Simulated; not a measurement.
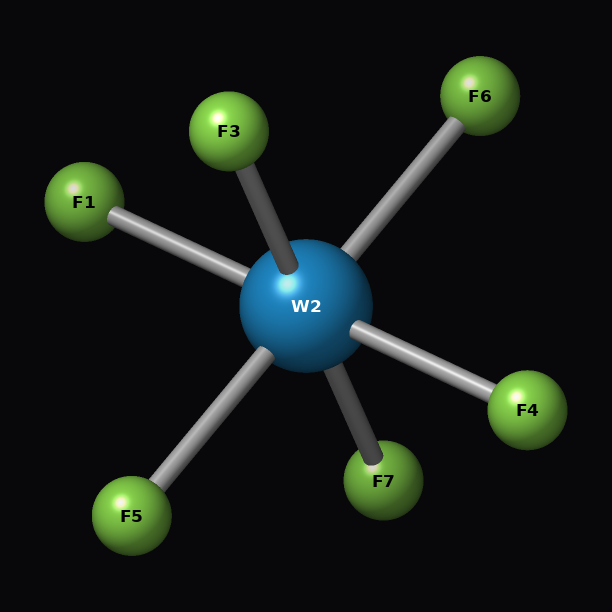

Charge 0, singlet. The geometry was computed by an optimisation with PBE0-D4/def2-TZVP. No frequency run is at hand to confirm it as a minimum.

> What is the geometry at W2?

W2 has 6 neighbours (F1 at 1.83, F3 at 1.83, F4 at 1.83, F5 at 1.83, F6 at 1.83, F7 at 1.83 Å); the arrangement is octahedral.

The PBE0-D4/def2-TZVP relaxation behind this needed 79 s (wall time) on one NVIDIA H100 GPU, with 4 threads (processor not recorded). Shared GPU; development build.
